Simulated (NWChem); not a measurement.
**Single-point calculation of SeO2 (charge +1)**

System: SeO2 (selenium dioxide), charge +1, multiplicity 2.
Method: HF/def2-TZVP, UHF (NWChem 7.3.0).

The run did not end well. The geometry is that of the parent species in another charge or spin state. The geometry comes from this level: PBE0-D4/def2-TZVP.

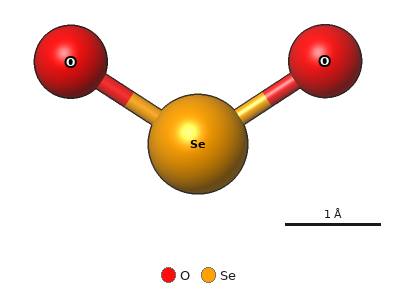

Fig. 1: The structure (ball-and-stick view, seen on its broad side).

### Input
```
start m1
title "O2Se hf"
memory 2200 mb
charge 1

geometry units au noautosym nocenter noautoz
  O      0.85037676    -2.44031673     0.17922163
  Se    -0.97487191    -0.12793446    -0.49372874
  O      0.12449516     2.56827008     0.31452602
end

basis spherical bse
  * library def2-TZVP
end

scf
  nopen 1
  uhf
  thresh 1e-05
  maxiter 80
  print low
end

task scf
```

Run on 1 thread of Intel Xeon (Granite Rapids), 192 GiB of memory available, shared host.

Command:
```bash
nwchem m1.nw > m1.out
```

### Log
```
Northwest Computational Chemistry Package (NWChem) 7.3.0
             --------------------------------------------------------

           Job information
           ---------------

    nwchem branch   = 7.3.0
    use scalapack   = T
    input           = m1.nw
    prefix          = m1.
    data base       = ./m1.db
    status          = startup
    nproc           =        1

           Memory information
           ------------------

    heap     =     72089600 doubles =      550.0 Mbytes
    stack    =     72089597 doubles =      550.0 Mbytes
    global   =    144179200 doubles =     1100.0 Mbytes (distinct from heap & stack)
    total    =    288358397 doubles =     2200.0 Mbytes
    verify   = yes
    hardfail = no

           Directory information
           ---------------------

  0 permanent = .
  0 scratch   = .

                                NWChem Input Module
                                -------------------

                                      O2Se hf
                                      -------

                             Geometry "geometry" -> ""
                             -------------------------

 Output coordinates in a.u. (scale by  1.000000000 to convert to a.u.)

  No.       Tag          Charge          X              Y              Z
 ---- ---------------- ---------- -------------- -------------- --------------
    1 O                    8.0000     0.85037676    -2.44031673     0.17922163
    2 Se                  34.0000    -0.97487191    -0.12793446    -0.49372874
    3 O                    8.0000     0.12449516     2.56827008     0.31452602

      Atomic Mass
      -----------

      O                 15.994910
      Se                78.918300

 Effective nuclear repulsion energy (a.u.)     192.6648031949

            Nuclear Dipole moment (a.u.)
            ----------------------------
        X                 Y               Z
 ---------------- ---------------- ----------------
   -25.3466695800    -3.3261448400   -12.8367959600

            XYZ format geometry
            -------------------
     3
 geometry
 O                     0.45000003    -1.29136009     0.09484001
 Se                   -0.51588004    -0.06770001    -0.26127002
 O                     0.06588001     1.35907010     0.16644001

 ==============================================================================
                                internuclear distances
 ------------------------------------------------------------------------------
       center one      |      center two      | atomic units |       a.u.
 ------------------------------------------------------------------------------
    2 Se               |   1 O                |     3.02184  |     3.02184
    3 O                |   2 Se               |     3.02182  |     3.02182
 ------------------------------------------------------------------------------
                         number of included internuclear distances:          2
 ==============================================================================

 ==============================================================================
                                 internuclear angles
 ------------------------------------------------------------------------------
        center 1       |       center 2       |       center 3       |  degrees
 ------------------------------------------------------------------------------
    1 O                |   2 Se               |   3 O                |   113.79
 ------------------------------------------------------------------------------
                            number of included internuclear angles:          1
 ==============================================================================

 Summary of "ao basis" -> "" (spherical)
 ------------------------------------------------------------------------------
       Tag                 Description            Shells   Functions and Types
 ---------------- ------------------------------  ------  ---------------------
 *                         def2-TZVP                  on all atoms

                      Basis "ao basis" -> "ao basis" (spherical)
                      -----
  [basis functions not shown]

 Summary of "ao basis" -> "ao basis" (spherical)
 ------------------------------------------------------------------------------
       Tag                 Description            Shells   Functions and Types
 ---------------- ------------------------------  ------  ---------------------
 O                         def2-TZVP                11       31   5s3p2d1f
 Se                        def2-TZVP                16       48   6s5p4d1f

                                 NWChem SCF Module
                                 -----------------

                                      O2Se hf

  ao basis        = "ao basis"
  functions       =   110
  atoms           =     3
  alpha electrons =    25
  beta  electrons =    24
  charge          =   1.00
  wavefunction    = UHF
  input vectors   = atomic
  output vectors  = ./m1.movecs
  use symmetry    = F
  symmetry adapt  = F

 Forming initial guess at       0.1s

 Starting SCF solution at       1.5s

  ga_iter_lsolve: convergence stagnant ... aborting solve
```

### Outcome

| quantity | value |
| --- | --- |
| outcome | stopped at the time limit |
| basis functions | 110 |
| wall time | 3.9 min |
| peak memory | 0.1 GiB |

### Diagnosis

The run was cut off by its time limit, so the output is incomplete.
